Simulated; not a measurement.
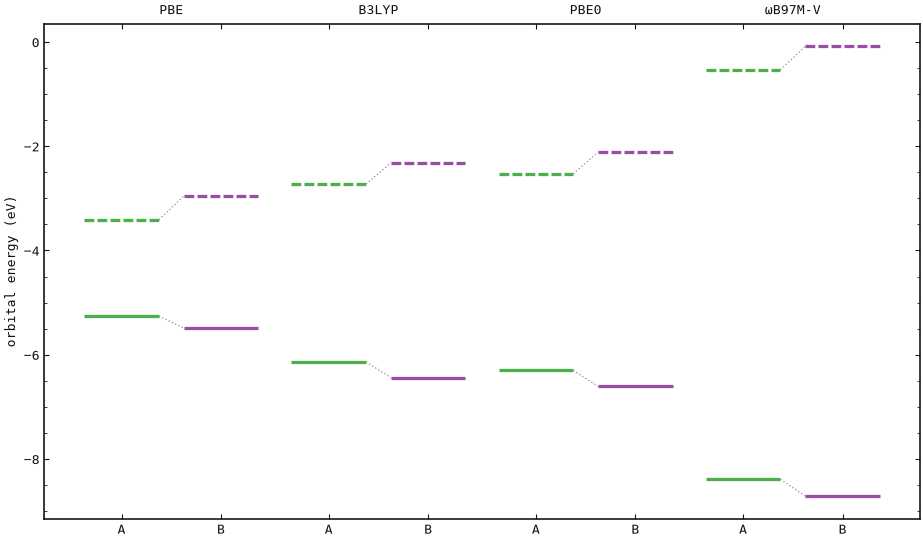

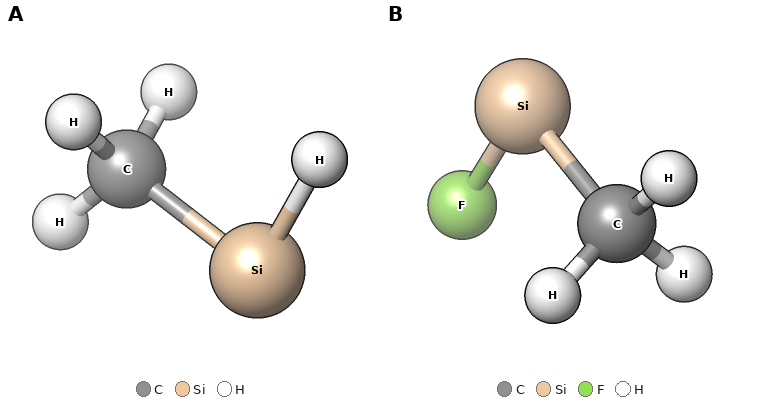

One change: A, CH₄Si (SMILES C[SiH]), becomes B, CH₃FSi (SMILES C[Si]F). H on Si is replaced by F. HOMO (solid) and LUMO (dashed) computed in def2-TZVPP at PBE0-D4/def2-TZVP geometries, both minima by their frequencies, gas phase.

### What does the change do to HOMO and LUMO?

PBE: the HOMO falls by 0.23 eV, the LUMO rises by 0.45 eV, and the separation goes from 1.85 to 2.53 eV. B3LYP: the HOMO falls by 0.30 eV, the LUMO rises by 0.40 eV, and the separation goes from 3.41 to 4.12 eV. PBE0: the HOMO falls by 0.31 eV, the LUMO rises by 0.41 eV, and the separation goes from 3.77 to 4.49 eV. ωB97M-V: the HOMO falls by 0.33 eV, the LUMO rises by 0.45 eV, and the separation goes from 7.86 to 8.63 eV.

### Do the functionals agree on the effect?

They agree on the direction for both levels; the HOMO shift lies between −0.33 and −0.23 eV and the LUMO shift between 0.40 and 0.45 eV, while the separations themselves differ by up to 6.1 eV between functionals.
